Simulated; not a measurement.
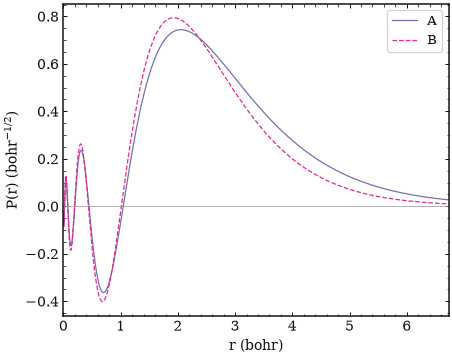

Two nuclei with the same 80 electrons, [Xe] 4f14 5d10 6s2, were computed: Pb²⁺; Tl⁺. All numbers are computed, not measured: scalar-relativistic Kohn-Sham, exchange-only LDA, spin-polarised, spherical densities, finite nucleus (the in-house radial solver).

The plot shows P(r) = r R(r) of the 6s down orbital in both runs (large components where relativistic).

> Assign A and B.

A is Tl⁺ (⟨r⟩ = 2.40 bohr, eigenvalue −15.4 eV); B is Pb²⁺ (⟨r⟩ = 2.19 bohr, eigenvalue −26.5 eV). The larger nuclear charge pulls the orbital in.

Run times: of two timed runs behind this, the shorter took 4.5 s of wall time and the longer 6.6 s, on one thread (processor not recorded).
